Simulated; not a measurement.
# linear Rh chain, moments started antiparallel: period, moment and channels by functional

How many channels does the linear Rh chain, moments started antiparallel carry, and how sure is the answer?

Method: DFT PBE, plane waves, PAW; relaxation of a chain's period, in the first sound run; inputs show where later runs differ.

### 1. Set-up

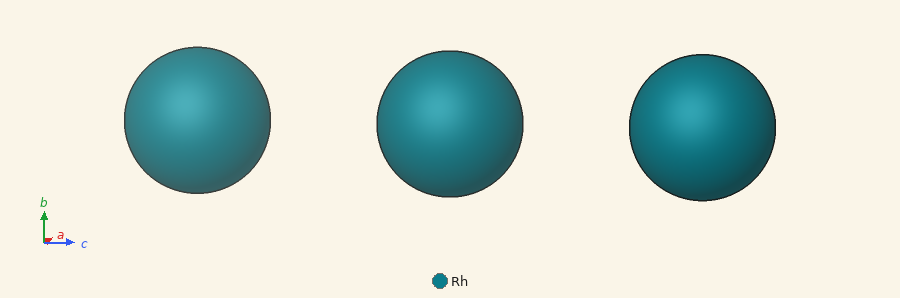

Start, viewed from the side, with the c axis across the page; rhodium blue. Some periodic images of atoms are drawn too.

The cell holds 2 atoms: 2 Rh. Cell: a = 7.500 Å, b = 7.500 Å, c = 5.396 Å, α = 90.0°, β = 90.0°, γ = 90.0°. Vacuum lies along a and b. The structure's axis is c.

Coordinates:

```cif
data_structure
_symmetry_space_group_name_H-M 'P 1'
_symmetry_Int_Tables_number 1
_cell_length_a 7.5000
_cell_length_b 7.5000
_cell_length_c 5.3960
_cell_angle_alpha 90.000
_cell_angle_beta 90.000
_cell_angle_gamma 90.000
_cell_volume 303.53
loop_
_atom_site_label
_atom_site_type_symbol
_atom_site_fract_x
_atom_site_fract_y
_atom_site_fract_z
_atom_site_occupancy
Rh1 Rh 0.50000 0.50000 0.00000 1
Rh2 Rh 0.50000 0.50000 0.50000 1
```

### 2. Relaxation of atoms and period, level PBE, cutoff 420 eV

Band widths follow the bond lengths, so the chain is relaxed first. The atoms and the third cell vector are free; the box across stays fixed as vacuum. Moments are seeded so that a magnetic state can form if it lies lower. A Fermi-Dirac smearing is set since the result may be a metal. The pressure printed is a third of the stress's trace over the whole box, vacuum included; only the stress along the axis is relaxed.

Contents of input.yaml:

```yaml
crystal:
  lattice:
    - [7.5, 0.0, 0.0]
    - [0.0, 7.5, 0.0]
    - [0.0, 0.0, 5.396]
  atoms:
    - { symbol: Rh, position: [0.5, 0.5, 0.0], spin: 1.0 }
    - { symbol: Rh, position: [0.5, 0.5, 0.5], spin: -1.0 }
magnetization:
  spin_polarized: true
kpoints:
  mp_grid: { grid: [1, 1, 15] }
scf:
  occupations: { method: fermi_dirac, width: 0.05 }
hamiltonian:
  xc: pbe
relax:
  cell: { fix: [a, b, alpha, beta, gamma] }
  max_steps: 60
```

Run with:

```
> dft run input.yaml --threads 4 --pin off --max-ram 8192MiB --backend cpu --events-out ev --progress --plain --runs-dir out
```

Numbers of over 12 decimals in the logs are rounded to 6 here.

The log of the run:

```text
Engine: dft, x86_64-unknown-linux-gnu
Pseudopotentials: kind: paw
Pseudopotential: Rh, paw, valence charge 17, recommended cutoff 420 eV (normal), Rh.paw
Functional definition: PBE
  parameter kappa = 0.804
  parameter beta = 0.066725
  exchange = pbe_x(kappa = kappa, mu = beta*pi^2/3)
  correlation = pbe_c(beta = beta)
Crystal: 2 atoms, lattice volume = 303.525 Å³
Basis set: ecut = 420 eV, 5939 PW (Γ), exchange–correlation on 108×108×80 points (8 copies of the dense FFT grid, shifted against one another)
Bands: 22, of which v1, the nominal top of the filled ones, is band 17 counted from 1 (16 counted from 0)
Symmetry: 16 space group operations
Space group: P4/mmm (ITA 123), of the structure as read, at distance tolerance 6.7e-5 Å
Magnetic group: BNS 123.348 (UNI 1008), of the structure as read, at distance tolerance 6.7e-5 Å
k-points: 8 of 15
Non-local potential: Rh, projectors of the file, l = 0: 3, l = 1: 2, l = 2: 2, l = 3: 1
PAW form: soft (Blöchl's): semilocal exchange-correlation on the pseudo side does not see the compensation charge
PAW one-centre angular grid: Rh, 590 points (default); XC on 64 Gauss nodes
Initial density: superposition of atomic densities (neutral atoms: chi_scale 0, normalization atom)
Starting moments: Σ|m| = 2 μB on 2 of 2 sites
Starting magnetic order: antiferromagnet; a translation exchanges its spin sublattices: spin-degenerate at every k-point
Initial wavefunctions: pseudopotential atomic-orbital guess
Functional: x = pbe(κ = 0.804, μ = 0.219515), c = pbe(β = 0.066725)
iter 1 solved again at ethr=7.82e-4 eV; its pass at ethr=3.10e-3 eV (dr2=2.66e-1 eV) is discarded
SCF iter   1: F=—  HF=-12797.582064 eV  |F-HF|=—  |Δ(HF+E_count)|=         —  Δρ=8.65e-3 (↑8.65e-3 ↓8.65e-3)  dr2=2.71e-1  dr2_m=2.52e-2  M=0.000 μB ∫|m|=2.011 μB  β_m=0.30  ethr=7.82e-4  ⟨swp⟩=1.0  Hψ=1031  notcnv=0
Mixer restart at iter 1: flushing history
preconditioner: auto → LDOS  [metal: Δε(μ)=0.031 eV  Ē_g=3.395 eV  σ=0.050 eV  W_gap=0.15  n_scr=38 (ndim 8)  ℏωp=9.0 eV  f_vac=0.687  D(μ)=21.65/eV (n_scr^D=242)]
spin=Collinear: LDOS preconditioning applied to the charge; magnetization (m = ρ↑ − ρ↓) channel mixes plain (no charge-response kernel on spin).
SCF iter   2: F=—  HF=-12797.684059 eV  |F-HF|=—  |Δ(HF+E_count)|=         —  Δρ=1.07e-2 (↑1.07e-2 ↓1.07e-2)  dr2=2.13e-1  dr2_m=1.23e-1  M=0.000 μB ∫|m|=1.774 μB  β_m=1.00  ethr=7.82e-4  ⟨swp⟩=1.2  Hψ=178  notcnv=0
Mixer restart at iter 2: flushing history
SCF iter   3: F=—  HF=-12797.723739 eV  |F-HF|=—  |Δ(HF+E_count)|=   3.97e-2  Δρ=3.08e-3 (↑3.08e-3 ↓3.08e-3)  dr2=2.28e-2  dr2_m=1.83e-2  M=0.000 μB ∫|m|=1.756 μB  β_m=0.30  ethr=1.47e-4  ⟨swp⟩=2.2  Hψ=354  notcnv=0
SCF iter   4: F=—  HF=-12797.732289 eV  |F-HF|=—  |Δ(HF+E_count)|=   8.55e-3  Δρ=2.49e-3 (↑2.49e-3 ↓2.49e-3)  dr2=1.07e-2  dr2_m=1.24e-2  M=0.000 μB ∫|m|=1.750 μB  β_m=0.65  ethr=6.71e-5  ⟨swp⟩=2.0  Hψ=263  notcnv=0
SCF iter   5: F=—  HF=-12797.752437 eV  |F-HF|=—  |Δ(HF+E_count)|=   2.01e-2  Δρ=1.34e-3 (↑1.34e-3 ↓1.34e-3)  dr2=4.03e-3  dr2_m=3.23e-3  M=0.000 μB ∫|m|=1.712 μB  β_m=0.81  ethr=3.14e-5  ⟨swp⟩=2.0  Hψ=352  notcnv=0
SCF iter   6: F=—  HF=-12797.755381 eV  |F-HF|=—  |Δ(HF+E_count)|=   2.94e-3  Δρ=6.42e-4 (↑6.42e-4 ↓6.42e-4)  dr2=7.08e-4  dr2_m=6.39e-4  M=0.000 μB ∫|m|=1.657 μB  β_m=0.91  ethr=1.19e-5  ⟨swp⟩=2.0  Hψ=352  notcnv=0
SCF iter   7: F=—  HF=-12797.756985 eV  |F-HF|=—  |Δ(HF+E_count)|=   1.60e-3  Δρ=6.87e-4 (↑6.87e-4 ↓6.87e-4)  dr2=4.75e-4  dr2_m=7.66e-4  M=0.000 μB ∫|m|=1.599 μB  β_m=0.69  ethr=2.08e-6  ⟨swp⟩=2.0  Hψ=350  notcnv=0
SCF iter   8: F=—  HF=-12797.758166 eV  |F-HF|=—  |Δ(HF+E_count)|=   1.18e-3  Δρ=4.87e-4 (↑4.87e-4 ↓4.87e-4)  dr2=2.87e-4  dr2_m=3.69e-4  M=0.000 μB ∫|m|=1.522 μB  β_m=0.53  ethr=1.40e-6  ⟨swp⟩=2.0  Hψ=324  notcnv=0
SCF iter   9: F=—  HF=-12797.758818 eV  |F-HF|=—  |Δ(HF+E_count)|=   6.52e-4  Δρ=2.34e-4 (↑2.34e-4 ↓2.34e-4)  dr2=5.85e-5  dr2_m=7.59e-5  M=0.000 μB ∫|m|=1.444 μB  β_m=0.96  ethr=8.44e-7  ⟨swp⟩=2.0  Hψ=390  notcnv=0
SCF iter  10: F=—  HF=-12797.759020 eV  |F-HF|=—  |Δ(HF+E_count)|=   2.02e-4  Δρ=1.66e-4 (↑1.66e-4 ↓1.66e-4)  dr2=4.15e-5  dr2_m=4.55e-5  M=0.000 μB ∫|m|=1.387 μB  β_m=0.98  ethr=1.72e-7  ⟨swp⟩=3.1  Hψ=373  notcnv=0
SCF iter  11: F=—  HF=-12797.758990 eV  |F-HF|=—  |Δ(HF+E_count)|=   3.07e-5  Δρ=1.77e-4 (↑1.77e-4 ↓1.77e-4)  dr2=2.28e-5  dr2_m=6.46e-5  M=0.000 μB ∫|m|=1.421 μB  β_m=0.85  ethr=1.22e-7  ⟨swp⟩=2.1  Hψ=327  notcnv=0
SCF iter  12: F=—  HF=-12797.759053 eV  |F-HF|=—  |Δ(HF+E_count)|=   6.29e-5  Δρ=3.95e-5 (↑3.95e-5 ↓3.95e-5)  dr2=2.47e-6  dr2_m=1.86e-6  M=0.000 μB ∫|m|=1.399 μB  β_m=0.92  ethr=6.71e-8  ⟨swp⟩=2.1  Hψ=325  notcnv=0
SCF iter  13: F=—  HF=-12797.759054 eV  |F-HF|=—  |Δ(HF+E_count)|=   1.79e-6  Δρ=1.49e-5 (↑1.49e-5 ↓1.49e-5)  dr2=4.75e-7  dr2_m=2.28e-7  M=0.000 μB ∫|m|=1.398 μB  β_m=0.85  ethr=7.28e-9  ⟨swp⟩=2.0  Hψ=324  notcnv=0
SCF iter  14: F=—  HF=-12797.759054 eV  |F-HF|=—  |Δ(HF+E_count)|=   8.06e-8  Δρ=8.35e-6 (↑8.35e-6 ↓8.35e-6)  dr2=4.20e-8  dr2_m=1.53e-7  M=0.000 μB ∫|m|=1.400 μB  β_m=0.89  ethr=1.40e-9  ⟨swp⟩=2.0  Hψ=324  notcnv=0
SCF iter  15: F=—  HF=-12797.759054 eV  |F-HF|=—  |Δ(HF+E_count)|=   1.33e-7  Δρ=3.59e-6 (↑3.59e-6 ↓3.59e-6)  dr2=8.70e-9  dr2_m=2.82e-8  M=0.000 μB ∫|m|=1.399 μB  β_m=0.87  ethr=1.23e-10  ⟨swp⟩=2.0  Hψ=324  notcnv=0
SCF iter  16: F=—  HF=-12797.759054 eV  |F-HF|=—  |Δ(HF+E_count)|=   2.62e-8  Δρ=9.09e-7 (↑9.09e-7 ↓9.09e-7)  dr2=4.92e-10  dr2_m=1.90e-9  M=0.000 μB ∫|m|=1.399 μB  β_m=0.94  ethr=2.56e-11  ⟨swp⟩=2.0  Hψ=324  notcnv=0
SCF iter  17: F=-12797.759054 eV  HF=-12797.759054 eV  |F-HF|=7.64e-11  |Δ(HF+E_count)|=   1.66e-9  Δρ=3.23e-7 (↑3.23e-7 ↓3.23e-7)  dr2=1.53e-10  dr2_m=1.60e-10  M=0.000 μB ∫|m|=1.399 μB  ethr=1.45e-12  ⟨swp⟩=1.0  Hψ=538  notcnv=0
SCF 1 converged in 17 iterations: F = -12797.759054 eV  dr2 = 1.53e-10
  greatest PAW one-centre occupation: 1.000 electrons in one spin orbital (limit 2), on the Rh atom at site 1 (counted from 0), in its partial waves of l = 0
relax step   1: F+E_penalty+E_count = -12797.75905437 eV  Δ(F+E_penalty+E_count) = +0.000e0 eV  max|allowed force component| = 0.000e0 eV/Å  Δτ_max = 0.0000 Å  P = -2.143 GPa  Ω = 303.525 Å³  fix = [a, b, alpha, beta, gamma]  reactions: a -0.124, b -0.124 GPa  (17 SCF iters, dr2 threshold 1.00e-7 eV, accepted)
Crystal: 2 atoms, lattice volume = 288.728 Å³
Basis set: ecut = 420 eV, 5689 PW (Γ), exchange–correlation on 108×108×80 points (8 copies of the dense FFT grid, shifted against one another)
Initial density: handed on by an earlier stage of this run
[...]
SCF 3 converged in 10 iterations: F = -12798.919967 eV  dr2 = 3.41e-9
relax step   3: F+E_penalty+E_count = -12798.91996700 eV  Δ(F+E_penalty+E_count) = -5.618e-1 eV  max|allowed force component| = 0.000e0 eV/Å  Δτ_max = 0.0000 Å  P = -1.893 GPa  Ω = 273.931 Å³  energy of the carried Pulay correction = +2.957e-3 eV  fix = [a, b, alpha, beta, gamma]  reactions: a -0.147, b -0.147 GPa  (10 SCF iters, dr2 threshold 2.00e-7 eV, accepted)
[...]
relax step   4: F+E_penalty+E_count = -12799.29859037 eV  Δ(F+E_penalty+E_count) = -3.786e-1 eV  max|allowed force component| = 0.000e0 eV/Å  Δτ_max = 0.0000 Å  P = -0.889 GPa  Ω = 259.134 Å³  energy of the carried Pulay correction = +4.468e-3 eV  fix = [a, b, alpha, beta, gamma]  reactions: a -0.151, b -0.151 GPa  (9 SCF iters, dr2 threshold 2.00e-7 eV, accepted)
[...]
relax step   5: F+E_penalty+E_count = -12799.32035289 eV  Δ(F+E_penalty+E_count) = -2.176e-2 eV  max|allowed force component| = 0.000e0 eV/Å  Δτ_max = 0.0000 Å  P = +0.628 GPa  Ω = 247.551 Å³  energy of the carried Pulay correction = +5.671e-3 eV  fix = [a, b, alpha, beta, gamma]  reactions: a -0.154, b -0.154 GPa  (8 SCF iters, dr2 threshold 2.00e-7 eV, accepted)
[...]
relax step   6: F+E_penalty+E_count = -12799.35171754 eV  Δ(F+E_penalty+E_count) = -3.136e-2 eV  max|allowed force component| = 0.000e0 eV/Å  Δτ_max = 0.0000 Å  P = -0.091 GPa  Ω = 252.305 Å³  energy of the carried Pulay correction = +5.175e-3 eV  fix = [a, b, alpha, beta, gamma]  reactions: a -0.153, b -0.153 GPa  (8 SCF iters, dr2 threshold 2.00e-7 eV, accepted)
Basis set: ecut = 420 eV, 4975 PW (Γ), exchange–correlation on 108×108×60 points (8 copies of the dense FFT grid, shifted against one another)
Initial wavefunctions: pseudopotential atomic-orbital guess (no wavefunctions were taken with the density)
iter 1 solved again at ethr=6.30e-7 eV; its pass at ethr=3.10e-3 eV (dr2=2.14e-4 eV) is discarded
SCF iter   1: F=—  HF=-12799.345426 eV  |F-HF|=—  |Δ(HF+E_count)|=         —  Δρ=2.21e-4 (↑2.21e-4 ↓2.21e-4)  dr2=8.71e-5  dr2_m=8.06e-12  M=0.000 μB ∫|m|=0.000 μB  β_m=0.65  ethr=6.30e-7  ⟨swp⟩=3.0  Hψ=1255  notcnv=0
preconditioner: auto → LDOS  [metal: Δε(μ)=0.101 eV  Ē_g=4.521 eV  σ=0.050 eV  W_gap=0.44  n_scr=8 (ndim 8)  ℏωp=9.9 eV  f_vac=0.703  D(μ)=7.52/eV (n_scr^D=46)]
spin=Collinear: LDOS preconditioning applied to the charge; magnetization (m = ρ↑ − ρ↓) channel mixes plain (no charge-response kernel on spin).
SCF iter   2: F=—  HF=-12799.345143 eV  |F-HF|=—  |Δ(HF+E_count)|=   2.83e-4  Δρ=5.11e-5 (↑5.11e-5 ↓5.11e-5)  dr2=5.32e-6  dr2_m=1.01e-11  M=0.000 μB ∫|m|=0.000 μB  β_m=0.50  ethr=2.56e-7  ⟨swp⟩=2.6  Hψ=311  notcnv=0
SCF iter   3: F=—  HF=-12799.345150 eV  |F-HF|=—  |Δ(HF+E_count)|=   7.66e-6  Δρ=2.46e-5 (↑2.46e-5 ↓2.46e-5)  dr2=1.34e-6  dr2_m=4.62e-12  M=0.000 μB ∫|m|=0.000 μB  β_m=0.74  ethr=1.56e-8  ⟨swp⟩=2.0  Hψ=223  notcnv=0
SCF iter   4: F=—  HF=-12799.345154 eV  |F-HF|=—  |Δ(HF+E_count)|=   3.30e-6  Δρ=6.00e-6 (↑6.00e-6 ↓6.00e-6)  dr2=1.09e-7  dr2_m=7.62e-13  M=0.000 μB ∫|m|=0.000 μB  β_m=0.86  ethr=3.96e-9  ⟨swp⟩=2.0  Hψ=235  notcnv=0
SCF iter   5: F=—  HF=-12799.345154 eV  |F-HF|=—  |Δ(HF+E_count)|=   3.02e-7  Δρ=1.58e-6 (↑1.58e-6 ↓1.58e-6)  dr2=1.15e-8  dr2_m=1.40e-13  M=0.000 μB ∫|m|=0.000 μB  β_m=0.70  ethr=3.20e-10  ⟨swp⟩=2.6  Hψ=312  notcnv=0
SCF iter   6: F=—  HF=-12799.345154 eV  |F-HF|=—  |Δ(HF+E_count)|=   1.15e-8  Δρ=3.62e-7 (↑3.62e-7 ↓3.62e-7)  dr2=9.36e-10  dr2_m=5.99e-14  M=0.000 μB ∫|m|=0.000 μB  β_m=0.85  ethr=3.40e-11  ⟨swp⟩=2.9  Hψ=308  notcnv=0
SCF iter   7: F=—  HF=-12799.345155 eV  |F-HF|=—  |Δ(HF+E_count)|=   6.85e-7  Δρ=1.67e-7 (↑1.67e-7 ↓1.67e-7)  dr2=1.01e-10  dr2_m=2.86e-14  M=0.000 μB ∫|m|=0.000 μB  β_m=0.66  ethr=2.75e-12  ⟨swp⟩=3.0  Hψ=343  notcnv=0
SCF iter   8: F=—  HF=-12799.345155 eV  |F-HF|=—  |Δ(HF+E_count)|=  5.09e-11  Δρ=6.32e-8 (↑6.32e-8 ↓6.32e-8)  dr2=7.97e-12  dr2_m=4.99e-15  M=0.000 μB ∫|m|=0.000 μB  β_m=0.83  ethr=1.00e-12  ⟨swp⟩=2.6  Hψ=271  notcnv=0
SCF iter   9: F=-12799.345155 eV  HF=-12799.345155 eV  |F-HF|=7.28e-12  |Δ(HF+E_count)|=  3.64e-11  Δρ=1.39e-8 (↑1.39e-8 ↓1.39e-8)  dr2=7.23e-13  dr2_m=7.39e-17  M=0.000 μB ∫|m|=0.000 μB  ethr=1.00e-12  ⟨swp⟩=4.0  Hψ=729  notcnv=0
the starting moments were not kept: the SCF closed with an absolute magnetisation of 8.9e-9 μB, where they sum to 2 μB in size (2 sites). That is at most 0.1 of that sum. Measured as dr2_m measures the in/out step, that magnetisation stands 1.1e-17 eV from none, at or under the dr2_threshold of 2.0e-11 eV: it is no larger than a step whose dr2_m would equal this threshold.
SCF 7 converged in 9 iterations: F = -12799.345155 eV  dr2 = 7.23e-13
relax step   7: F+E_penalty+E_count = -12799.34515455 eV  Δ(F+E_penalty+E_count) = +6.563e-3 eV  max|allowed force component| = 0.000e0 eV/Å  Δτ_max = 0.0000 Å  P = -0.094 GPa  Ω = 252.305 Å³  fix = [a, b, alpha, beta, gamma]  reactions: a -0.151, b -0.151 GPa  stress off target by 1.99e-2 GPa on what of the cell is left free  SCF on the basis re-selected at this cell (its energy is not comparable with the rows above)  (9 SCF iters)
basis re-selected at this cell: Δ(F+E_penalty+E_count) = +6.563e-3 eV, ΔP = -0.003 GPa vs the last step (what re-selecting the basis moved, of the pressure what is left beyond the Pulay correction that the steps carried, after the strain that the cell walked since its last selection, with what the two solves' SCF thresholds leave and, on support functions, any second-order correction that the steps lacked; it is no measure of the basis error at this ecutwfc). The dense FFT grid was sized anew with the basis: this SCF ran on 54×54×30 points, the steps before it on 54×54×40, so part of this shift can come from that change (see relax.cell in the input reference). [rest of the remark cut]
SCF converged after 9 iterations
Magnetization: 0.0000 μB (17.0000 up, 17.0000 down)
Absolute magnetization: 0.0000 μB (∫|ρ↑−ρ↓|, with the PAW one-centre terms)
Spin contamination: 0.0000 ħ² per cell (⟨S²⟩ above its minimum at these occupations)
Per-site moments (μB) at R_I (Å): [(-1.8988099218883157e-9, 0.925119), (1.8988099218883157e-9, 0.925119)]
Free energy (F): -12799.345155 eV
Harris-Foulkes:  -12799.345155 eV  (|F-HF|=7.28e-12)
Internal energy: -12799.284309 eV  (E = F + TS)
E sigma→0 (E₀):  -12799.314732 eV
Entropy (-TS):   -0.060845 eV (-30.423 meV/atom)
Fermi energy:    -2.320521 eV
--- Per-component energies (eV) ---
  E_band       = -969.302343
  E_kinetic    = 1147.248694
  E_local      = -10736.645571  (includes V_loc(G=0)·N_el)
  E_nonlocal   = 721.603867
  E_hartree    = 4498.314667
  E_xc         = -436.783969
  E_vxc        = -547.135239  (∫ρ·V_xc dr)
  E_paw        = -7179.367070  (= ΣΔE_a)
  E_vpaw       = -551.005313  (= ΣTr[D̂ρ^β])
  E_aug_tail   = 0.001815  (compensation charges beyond the density's cutoff)
  E_ewald      = -813.656744
  E_smearing   = -0.060845  (= −TS)
  E_closure    = -0.000000  (closes the sum)
  Σ components = -12799.345155   (vs F -12799.345155, Δ=0.00e0)
--- Forces (eV/Å), atoms counted from 1 ---
  atom   1  Rh     0.00000000     0.00000000     0.00000000
  atom   2  Rh     0.00000000    -0.00000000     0.00000000
  max |Σ_I F_I| component: 2.52e-29 eV/Å
--- Stress (GPa, compression-positive) ---
       -0.151219       0.000000       0.000000
        0.000000      -0.151219       0.000000
        0.000000       0.000000       0.019932
  P = ⅓ Tr σ = -0.0942 GPa (-0.942 kbar)
--- Relaxed structure (6 steps of the walk, 6 accepted, 1 SCFs on fresh bases) ---
  F+E_penalty+E_count = -12799.34515455 eV   max|allowed force component| = 0.000e0 eV/Å   (the final SCF, on the basis selected at the relaxed cell)
  cell:  # Å, volume = 252.3052 Å³
    - [7.5, 0.0, 0.0]
    - [0.0, 7.5, 0.0]
    - [0.0, 0.0, 4.485427]
  atoms:
    - { symbol: Rh, position: [0.5, 0.5, 0.0] }
    - { symbol: Rh, position: [0.5, 0.5, 0.5] }
```

Elapsed: 17 s, on 4 threads of Intel Xeon 6975P-C (Granite Rapids), shared host; peak memory 0.65 GiB; 29 s of CPU time.

Relaxation path:

| step | energy less that of the first step (eV) | largest force component (eV/Å) | pressure (GPa) | volume (Å³) |
| --- | --- | --- | --- | --- |
| 1 | 0.0000 | 0.0000 | -2.14 | 303.53 |
| 2 | -0.5991 | 0.0000 | -2.27 | 288.73 |
| 3 | -1.1609 | 0.0000 | -1.89 | 273.93 |
| 4 | -1.5395 | 0.0000 | -0.89 | 259.13 |
| 5 | -1.5613 | 0.0000 | 0.63 | 247.55 |
| 6 | -1.5927 | 0.0000 | -0.09 | 252.31 |
| 7* | -1.5861 | 0.0000 | -0.09 | 252.31 |

Relaxation steps marked * repeat the geometry before them on a plane-wave basis chosen anew for their cell, so energy and pressure can jump there.

The run keeps the 16 symmetry operations that it works with, so distortions that break them were not tested.

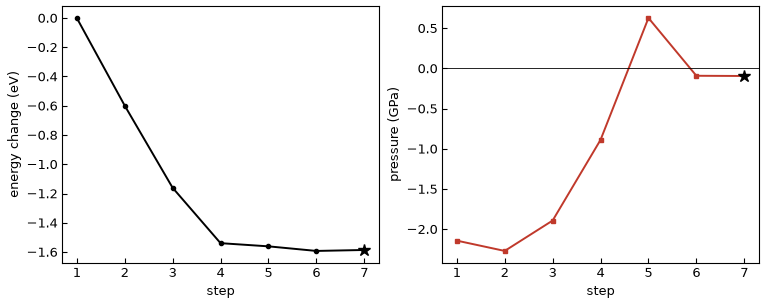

Energy and pressure along the relaxation. Stars mark steps on a basis chosen anew.

| cell as run | before | after | change |
| --- | --- | --- | --- |
| c (Å) | 5.396 | 4.485 | -16.9 % |

Final coordinates:

```
Rh
1.0
     7.50000    0.00000    0.00000
     0.00000    7.50000    0.00000
     0.00000    0.00000    4.48543
Rh
2
Direct
  0.50000 0.50000 0.00000
  0.50000 0.50000 0.50000
```

Numbers from this step:

| Quantity | Value |
| --- | --- |
| energy at zero smearing | -12799.3147 eV |
| cell length along the wire | 4.485 Å |

The cell's length comes to 4.485 Å with no moment. The two atoms stand evenly on a line, so the true period is half of it. That is -17 % against the start, more than a small adjustment.

The cell shrank by 16.9 % in its periodic edges.

(Part 1 of 4 ends here.)

[Logs are printed without paths, hosts, clocks, repeated set-up lines and the standing remarks that a program may print on its own settings, such as how far it seeks lower states.]

[Hosts, paths, dates, database ids (printed as entryN), source tags and the programs' standing remarks are cut or masked in the printed files.]
